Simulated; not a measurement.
# AlGa₃N₄: crystal structure

AlGa₃N₄ in the orthorhombic space group Amm2, with a = 3.159 Å, b = 6.318 Å and c = 8.926 Å. Cell and atoms were relaxed with r²SCAN.

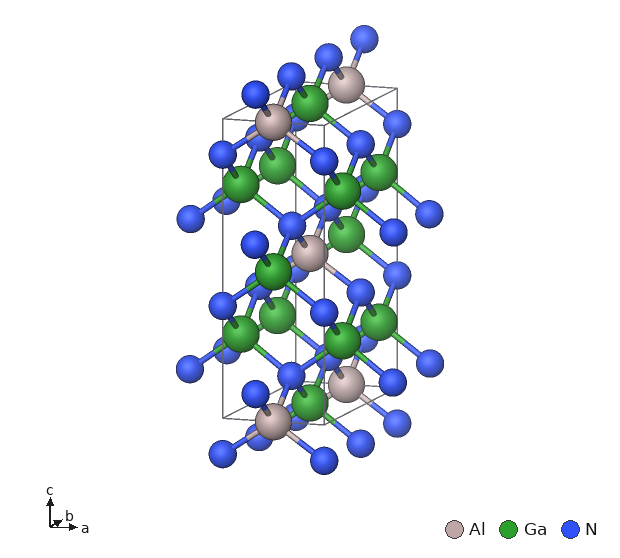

The frame is the conventional cell. Atoms beyond the cell are drawn where they complete the neighbours of those inside.

**How many N atoms surround each Al, and how are they arranged?** Four N, at the corners of a tetrahedron, 1.89–1.91 Å away.

**How many N atoms surround each Ga, and how are they arranged?** Four N, at the corners of a tetrahedron, 1.93–1.96 Å away.

The structure was constructed for the calculation and doesn't come from an experiment.

Measured cost: 72 s on 4 threads of Intel Xeon at 2.50GHz (Skylake/Cascade Lake), shared host (cell relaxation, r2SCAN, AlGa3N4, 8 atoms, k-mesh 6×4×4, cutoff 600 eV).
